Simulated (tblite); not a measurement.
C5H12OSi2: geometry relaxation (part 1 of 4)

C5H12OSi2, computed with GFN2-xTB geometry optimisation, gas phase (tblite 0.8.0).

It belongs to a series of runs on one base structure; here: H on Si replaced by OiPr.

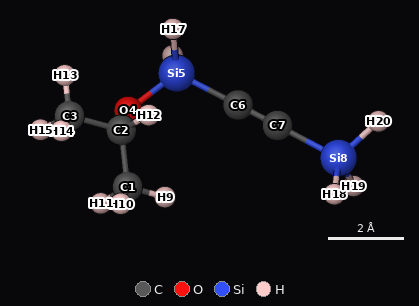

The structure as given in the input (ball-and-stick view, seen at a tilt; atoms are numbered from 1 in the order of the input). Bond lengths as drawn: C–C 1.20 to 1.53 Å, C–H 1.09 to 1.11 Å, C–O 1.43 Å, C–Si 1.87 Å, H–Si 1.48 to 1.49 Å and O–Si 1.66 Å.

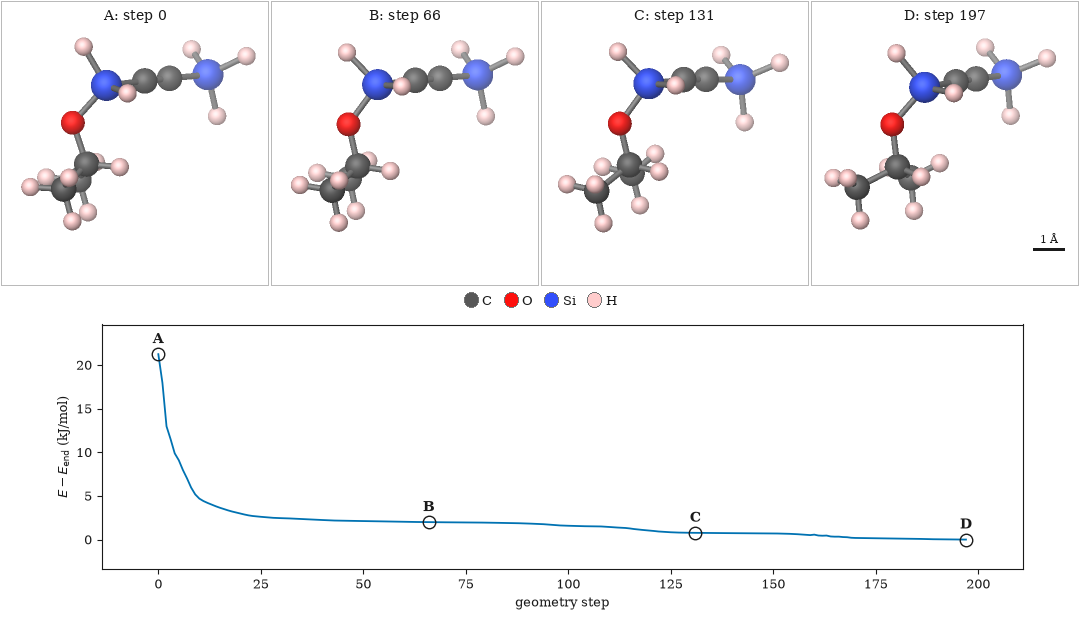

Frames of the relaxation (ball-and-stick view, seen at a tilt) above the curves, on which the letters mark them (steps are counted from 0).

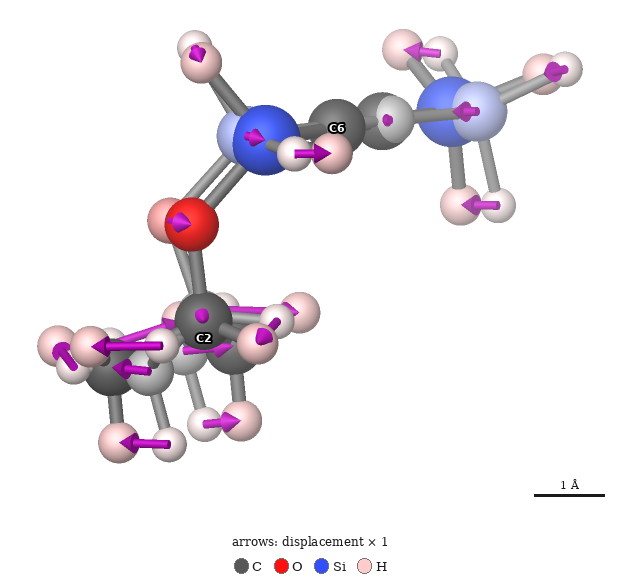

Start (faint) and end (solid) with the displacements as pink arrows, at true length (ball-and-stick view, seen at a tilt). The two geometries are laid on each other by the best rigid fit. The atom that moves furthest after the best rigid fit is H9 (1.38 Å). By element the largest moves are H 1.38 Å, C 0.78 Å, O 0.48 Å, Si 0.46 Å. Among the contacts that change: O4–Si5 1.663 → 1.617 Å, C7–Si8 1.874 → 1.848 Å, C2–O4 1.429 → 1.402 Å, Si5–H16 1.478 → 1.456 Å. Among the angles that change: C2–O4–Si5 119.6° → 132.0°, O4–Si5–H16 108.1° → 99.5°, H16–Si5–H17 107.6° → 115.5°. Over 197 geometry steps the energy falls by 21.2 kJ/mol. The largest force component goes from 1.1 to 0.008 eV/Å. (Atoms are counted from 1 in the order of the input.)

These pictures come from the run below.

Input:
```
{"job": {"kind": "relax", "xc": "GFN2-xTB", "basis": "xTB"}, "charge": 0, "multiplicity": 1}
C     -1.903200    -0.753200     0.377800
C     -1.468800     0.709700     0.268800
C     -2.650500     1.638800     0.425400
O     -0.894000     0.922700    -1.021600
Si     0.719100     1.305000    -1.147900
C      1.839400    -0.039100    -0.497300
C      2.555300    -0.906000    -0.070100
Si     3.659100    -2.265000     0.599500
H     -1.050800    -1.428000     0.271500
H     -2.396000    -0.953700     1.345500
H     -2.616900    -1.003700    -0.425700
H     -0.758800     0.914600     1.092100
H     -2.343700     2.687800     0.349200
H     -3.152500     1.506900     1.385000
H     -3.394000     1.482200    -0.374400
H      1.019400     1.566600    -2.571500
H      0.956700     2.566200    -0.398700
H      3.004800    -2.943200     1.753700
H      3.909700    -3.286100    -0.447600
H      4.960400    -1.711700     1.048900
```

The first line tells a small driver script what to run in tblite; the rest is the geometry in Å.

Launched with:
```bash
OMP_NUM_THREADS=1 python <driver script> task.json out
```

What the program printed:
```
step      E/eV     max force
  0    -662.09252    1.497
  1    -662.12642    2.585
  2    -662.17822    0.557
  3    -662.19351    0.353
  4    -662.21027    0.302
  5    -662.21848    0.276
  6    -662.23009    0.318
  7    -662.23999    0.272
  8    -662.25086    0.300
  9    -662.25900    0.214
 10    -662.26398    0.189
 11    -662.26689    0.136
 12    -662.26912    0.117
 13    -662.27112    0.110
 14    -662.27307    0.138
 15    -662.27484    0.122
 16    -662.27645    0.098
 17    -662.27797    0.089
 18    -662.27935    0.100
 19    -662.28057    0.096
 20    -662.28174    0.071
 21    -662.28288    0.087
 22    -662.28390    0.074
 23    -662.28466    0.067
 24    -662.28519    0.049
 25    -662.28561    0.046
 26    -662.28602    0.047
 27    -662.28644    0.052
 28    -662.28682    0.043
 29    -662.28707    0.033
 30    -662.28723    0.030
 31    -662.28737    0.030
 32    -662.28755    0.044
 33    -662.28780    0.048
 34    -662.28808    0.040
 35    -662.28834    0.034
 36    -662.28857    0.036
 37    -662.28880    0.044
 38    -662.28903    0.041
 39    -662.28923    0.028
 40    -662.28942    0.033
 41    -662.28964    0.034
 42    -662.28987    0.041
 43    -662.29005    0.030
 44    -662.29016    0.022
 45    -662.29024    0.025
 46    -662.29034    0.033
 47    -662.29044    0.027
 48    -662.29052    0.019
 49    -662.29059    0.018
 50    -662.29065    0.021
 51    -662.29073    0.024
 52    -662.29081    0.020
 53    -662.29089    0.019
 54    -662.29098    0.024
 55    -662.29108    0.027
 56    -662.29118    0.025
 57    -662.29128    0.025
 58    -662.29138    0.028
 59    -662.29149    0.038
 60    -662.29159    0.034
 61    -662.29167    0.017
 62    -662.29172    0.016
 63    -662.29177    0.019
 64    -662.29184    0.026
 65    -662.29193    0.025
 66    -662.29198    0.015
 67    -662.29202    0.014
 68    -662.29205    0.015
 69    -662.29210    0.019
 70    -662.29213    0.016
 71    -662.29216    0.013
 72    -662.29218    0.012
 73    -662.29221    0.016
 74    -662.29226    0.020
 75    -662.29230    0.016
 76    -662.29234    0.013
 77    -662.29237    0.014
 78    -662.29241    0.024
 79    -662.29248    0.036
 80    -662.29259    0.038
 81    -662.29268    0.024
 82    -662.29274    0.018
 83    -662.29279    0.018
 84    -662.29286    0.026
 85    -662.29295    0.033
 86    -662.29306    0.026
 87    -662.29316    0.026
 88    -662.29326    0.024
 89    -662.29339    0.030
 90    -662.29357    0.037
 91    -662.29376    0.034
 92    -662.29395    0.030
 93    -662.29413    0.033
 94    -662.29440    0.060
 95    -662.29479    0.075
 96    -662.29524    0.064
 97    -662.29561    0.056
 98    -662.29588    0.048
 99    -662.29600    0.056
100    -662.29624    0.050
101    -662.29640    0.023
102    -662.29660    0.019
103    -662.29668    0.021
104    -662.29679    0.021
105    -662.29686    0.035
106    -662.29689    0.069
107    -662.29696    0.020
108    -662.29707    0.049
109    -662.29733    0.121
110    -662.29769    0.159
111    -662.29809    0.129
112    -662.29836    0.052
113    -662.29859    0.065
114    -662.29889    0.136
115    -662.29942    0.191
116    -662.30012    0.186
117    -662.30066    0.127
118    -662.30115    0.052
119    -662.30156    0.068
120    -662.30198    0.099
121    -662.30250    0.103
122    -662.30305    0.066
123    -662.30339    0.038
124    -662.30368    0.055
125    -662.30397    0.051
126    -662.30418    0.034
127    -662.30434    0.026
128    -662.30446    0.029
129    -662.30455    0.020
130    -662.30460    0.017
131    -662.30466    0.017
132    -662.30473    0.030
133    -662.30480    0.034
134    -662.30485    0.020
135    -662.30488    0.011
136    -662.30490    0.015
137    -662.30493    0.023
138    -662.30496    0.025
139    -662.30499    0.016
140    -662.30502    0.014
141    -662.30504    0.017
142    -662.30508    0.020
143    -662.30511    0.015
144    -662.30515    0.016
145    -662.30518    0.011
146    -662.30520    0.018
147    -662.30523    0.018
148    -662.30526    0.015
149    -662.30530    0.017
150    -662.30536    0.021
151    -662.30544    0.025
152    -662.30555    0.027
153    -662.30568    0.032
154    -662.30583    0.036
155    -662.30603    0.040
156    -662.30631    0.052
157    -662.30668    0.045
158    -662.30706    0.041
159    -662.30734    0.046
160    -662.30678    0.151
161    -662.30783    0.046
162    -662.30807    0.043
163    -662.30788    0.153
164    -662.30896    0.031
165    -662.30920    0.028
166    -662.30918    0.103
167    -662.30966    0.032
168    -662.30984    0.030
169    -662.31049    0.046
170    -662.31072    0.034
171    -662.31081    0.026
172    -662.31094    0.020
173    -662.31100    0.017
174    -662.31105    0.023
175    -662.31110    0.025
176    -662.31117    0.031
177    -662.31124    0.024
178    -662.31130    0.017
179    -662.31134    0.013
180    -662.31138    0.017
181    -662.31143    0.021
182    -662.31149    0.023
183    -662.31156    0.026
184    -662.31165    0.028
185    -662.31176    0.026
186    -662.31188    0.028
187    -662.31203    0.028
188    -662.31214    0.023
189    -662.31224    0.018
190    -662.31231    0.021
191    -662.31241    0.022
192    -662.31248    0.017
193    -662.31254    0.020
194    -662.31257    0.021
195    -662.31260    0.013
196    -662.31261    0.010
197    -662.31263    0.010
```

Trajectory as extended XYZ (Å, eV, eV/Å), 41 of the 198 frames kept, from step=0 to step=197:
```
20
Properties=species:S:1:pos:R:3:forces:R:3 step=0 energy=-662.09252
C    -1.9032   -0.7532    0.3778   -0.4180  -0.3970  -0.0420
C    -1.4688    0.7097    0.2688   -0.1200  -0.4100  -0.1770
C    -2.6505    1.6388    0.4254   -0.7580   0.6340  -0.2990
O    -0.8940    0.9227   -1.0216    1.1360   0.1340   0.6890
Si    0.7191    1.3050   -1.1479   -0.4700   0.2470  -0.2870
C     1.8394   -0.0391   -0.4973   -0.7130   0.7980  -0.3350
C     2.5553   -0.9060   -0.0701    0.8710  -1.0830   0.5560
Si    3.6591   -2.2650    0.5995   -0.0310  -0.0670   0.0320
H    -1.0508   -1.4280    0.2715   -0.0350   0.1950   0.0630
H    -2.3960   -0.9537    1.3455    0.2890   0.1850  -0.4350
H    -2.6169   -1.0037   -0.4257    0.2820   0.2140   0.3160
H    -0.7588    0.9146    1.0921    0.0310   0.0030  -0.3790
H    -2.3437    2.6878    0.3492    0.0990  -0.2210   0.0480
H    -3.1525    1.5069    1.3850    0.1500  -0.0970  -0.0840
H    -3.3940    1.4822   -0.3744    0.3500  -0.1130   0.2850
H     1.0194    1.5666   -2.5715   -0.3280  -0.2590   0.2980
H     0.9567    2.5662   -0.3987    0.0230  -0.3030   0.0350
H     3.0048   -2.9432    1.7537    0.0780   0.2650  -0.3020
H     3.9097   -3.2861   -0.4476   -0.1110   0.2820   0.1430
H     4.9604   -1.7117    1.0489   -0.3250  -0.0060  -0.1250
20
Properties=species:S:1:pos:R:3:forces:R:3 step=5 energy=-662.21848
C    -1.9092   -0.7594    0.3686   -0.1150  -0.0450   0.0040
C    -1.4841    0.7001    0.2685    0.1660  -0.0300  -0.0490
C    -2.6645    1.6506    0.4151   -0.1150   0.0840  -0.1020
O    -0.8378    0.9199   -0.9669    0.1130   0.0200  -0.1840
Si    0.7327    1.3143   -1.1461   -0.0410  -0.0820   0.0900
C     1.8391   -0.0394   -0.4909    0.0610   0.0250   0.0200
C     2.5601   -0.9162   -0.0620    0.0150  -0.0400   0.0350
Si    3.6546   -2.2646    0.5981   -0.0500   0.0550  -0.0430
H    -1.0472   -1.4148    0.2753    0.0460   0.0420  -0.0370
H    -2.3831   -0.9418    1.3300   -0.0050   0.0070  -0.0030
H    -2.6159   -0.9958   -0.4235    0.0150   0.0010  -0.0190
H    -0.7648    0.9101    1.0640    0.0330   0.0040   0.2640
H    -2.3297    2.6864    0.3501   -0.0020  -0.1070  -0.0260
H    -3.1438    1.4994    1.3798    0.0110  -0.0070  -0.0360
H    -3.3918    1.4703   -0.3765    0.0610   0.0170   0.0470
H     0.9767    1.5374   -2.5629   -0.2270  -0.1480  -0.0510
H     0.9670    2.5441   -0.3868    0.1630   0.0580   0.1540
H     3.0043   -2.9204    1.7334   -0.1010   0.0310   0.0500
H     3.8986   -3.2632   -0.4426   -0.0370   0.0080  -0.1050
H     4.9337   -1.7063    1.0380    0.0090   0.1070  -0.0100
20
Properties=species:S:1:pos:R:3:forces:R:3 step=10 energy=-662.26398
C    -1.9118   -0.7573    0.3588    0.0700   0.0150   0.0190
C    -1.4663    0.6985    0.2689   -0.0990  -0.0040   0.0890
C    -2.6577    1.6456    0.3966    0.0390   0.0000   0.0380
O    -0.8019    0.9136   -0.9544   -0.0850   0.0530   0.1600
Si    0.7593    1.3204   -1.1230   -0.0500   0.0250   0.0230
C     1.8629   -0.0296   -0.4784    0.0070   0.0860  -0.0290
C     2.5586   -0.9236   -0.0506    0.0180   0.0110  -0.0060
Si    3.6491   -2.2658    0.5944    0.0160  -0.0260   0.0260
H    -1.0384   -1.3962    0.2638   -0.0130  -0.0950  -0.0270
H    -2.3819   -0.9344    1.3228   -0.0110  -0.0430  -0.0300
H    -2.6167   -0.9925   -0.4360    0.0580   0.0300   0.0180
H    -0.7770    0.9013    1.1066   -0.0580  -0.0270  -0.1140
H    -2.3178    2.6750    0.3356   -0.0120   0.0590  -0.0530
H    -3.1353    1.4927    1.3612   -0.0140   0.0120  -0.0020
H    -3.3879    1.4644   -0.3878    0.0720  -0.0110  -0.0510
H     0.8623    1.4618   -2.5660   -0.0290   0.0010  -0.0120
H     1.0359    2.5335   -0.3327    0.0870  -0.0530  -0.0600
H     2.9696   -2.8909    1.7324   -0.0070  -0.0270   0.0170
H     3.8760   -3.2412   -0.4744   -0.0030  -0.0100  -0.0050
H     4.9139   -1.6646    1.0248    0.0140   0.0040   0.0000
20
Properties=species:S:1:pos:R:3:forces:R:3 step=15 energy=-662.27484
C    -1.9049   -0.7627    0.3610   -0.0210   0.0010  -0.0160
C    -1.4743    0.6974    0.2851    0.0540   0.0030   0.0130
C    -2.6588    1.6504    0.3984    0.0110  -0.0440   0.0050
O    -0.8086    0.9300   -0.9295    0.0130   0.0060  -0.0380
Si    0.7522    1.3203   -1.1172    0.0290   0.0350  -0.0590
C     1.8764   -0.0143   -0.4796   -0.0030  -0.0430  -0.0040
C     2.5612   -0.9173   -0.0514    0.0090   0.0250  -0.0060
Si    3.6463   -2.2652    0.5962    0.0080  -0.0070   0.0110
H    -1.0381   -1.4128    0.2558   -0.0220   0.0460   0.0240
H    -2.3850   -0.9493    1.3175    0.0040  -0.0600   0.0000
H    -2.6046   -0.9849   -0.4396   -0.0210  -0.0110  -0.0360
H    -0.7840    0.8963    1.1132    0.0290   0.0170   0.1170
H    -2.3181    2.6807    0.3205   -0.0040  -0.0320   0.0260
H    -3.1435    1.4997    1.3587   -0.0740   0.0680  -0.0120
H    -3.3677    1.4600   -0.4025   -0.0250  -0.0100  -0.0080
H     0.8241    1.4446   -2.5658   -0.0230   0.0120   0.0330
H     1.0788    2.5237   -0.3351    0.0310   0.0060  -0.0530
H     2.9615   -2.8920    1.7353    0.0360   0.0050  -0.0420
H     3.8698   -3.2379   -0.4803   -0.0070   0.0210   0.0490
H     4.9121   -1.6562    1.0219   -0.0260  -0.0380  -0.0020
20
Properties=species:S:1:pos:R:3:forces:R:3 step=20 energy=-662.28174
C    -1.9055   -0.7646    0.3592   -0.0020  -0.0160   0.0120
C    -1.4707    0.6972    0.3058   -0.0360  -0.0030   0.0140
C    -2.6606    1.6462    0.4009   -0.0450   0.0460  -0.0040
O    -0.8053    0.9437   -0.9081    0.0400  -0.0210   0.0530
Si    0.7545    1.3235   -1.1212    0.0010  -0.0360   0.0130
C     1.8797   -0.0119   -0.4869   -0.0190  -0.0210  -0.0250
C     2.5692   -0.9078   -0.0524   -0.0010  -0.0060   0.0020
Si    3.6439   -2.2612    0.5979   -0.0040   0.0250  -0.0180
H    -1.0401   -1.4136    0.2552    0.0540   0.0140  -0.0260
H    -2.3871   -0.9783    1.3097   -0.0300   0.0240  -0.0090
H    -2.5989   -0.9794   -0.4510    0.0160   0.0280   0.0100
H    -0.7861    0.8947    1.1438   -0.0420  -0.0210   0.0000
H    -2.3187    2.6750    0.3172    0.0190   0.0110   0.0020
H    -3.1734    1.5245    1.3510   -0.0080  -0.0380  -0.0040
H    -3.3557    1.4511   -0.4127    0.0060  -0.0180   0.0180
H     0.7898    1.4392   -2.5676    0.0000   0.0160  -0.0550
H     1.1223    2.5223   -0.3572    0.0100   0.0680  -0.0180
H     2.9649   -2.8947    1.7292   -0.0260  -0.0190   0.0450
H     3.8640   -3.2333   -0.4724    0.0080  -0.0420  -0.0410
H     4.9086   -1.6619    1.0221    0.0600   0.0080   0.0310
```

Time and hardware: the GFN2-xTB geometry optimisation behind this (20 atoms in its input) needed 2.8 s of wall time on one thread of Arm Neoverse N1, with a peak memory of 0.18 GiB. The host was shared, so the time is rough.
